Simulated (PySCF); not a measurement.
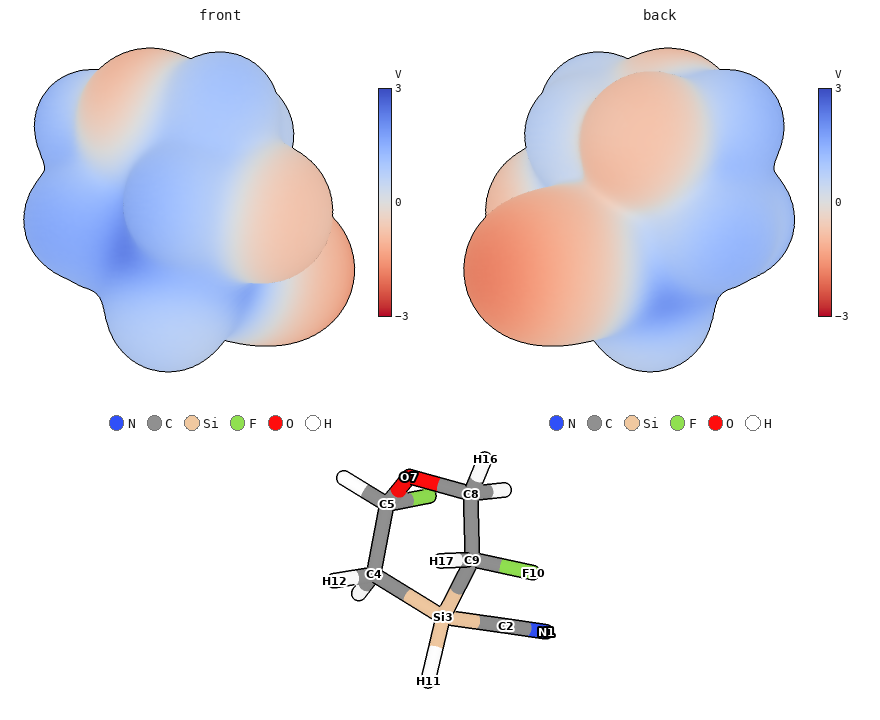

Figure. C₅H₇F₂NOSi. The electrostatic potential painted on the density surface at 0.002 e/bohr³, seen from the front and from behind; the colour scale runs from red (negative) to blue (positive). The bare structure is drawn below in the same view.

Geometry: PBE0-D3(BJ)/def2-SVP.

The calculation used PySCF 2.14.0, PBE0/pcSseg-1, SCF density, gas phase, non-relativistic.

Input file:

```
{"job": {"kind": "nmr", "xc": "PBE0", "basis": "pcSseg-1"}, "charge": 0, "multiplicity": 1}
N     -0.199887     3.253805     1.123794
C     -0.071291     2.400081     0.349610
Si     0.144957     1.040413    -0.895565
C     -1.327062    -0.132212    -0.883522
C     -1.293373    -1.046973     0.335809
F     -1.591017    -0.293251     1.444534
O     -0.092334    -1.702663     0.518913
C      1.017351    -0.912120     0.897298
C      1.544766    -0.079513    -0.270168
F      2.647915     0.633723     0.146668
H      0.391380     1.680068    -2.214537
H     -1.259119    -0.755480    -1.790798
H     -2.288840     0.401170    -0.923421
H     -2.052667    -1.842323     0.260896
H      0.763212    -0.255391     1.745976
H      1.796563    -1.610311     1.235159
H      1.850520    -0.766930    -1.081166
```

Run with:

```sh
OMP_NUM_THREADS=1 python probes_run.py task.json out
```

Describe the electrostatic potential map.

The most negative region (about −1.8 V) lies over N1, the most positive (about +2.1 V) over Si3. N1 is a likely acceptor of a hydrogen bond.

How polar is the molecule by this calculation?

Its dipole moment is 5.13 D.

Run time: the PBE0/pcSseg-1 NMR shielding run behind this (17 atoms in its input) took 87 s of wall time on one thread of Arm Neoverse N1, with a peak memory of 0.98 GiB. The host was shared with other jobs.
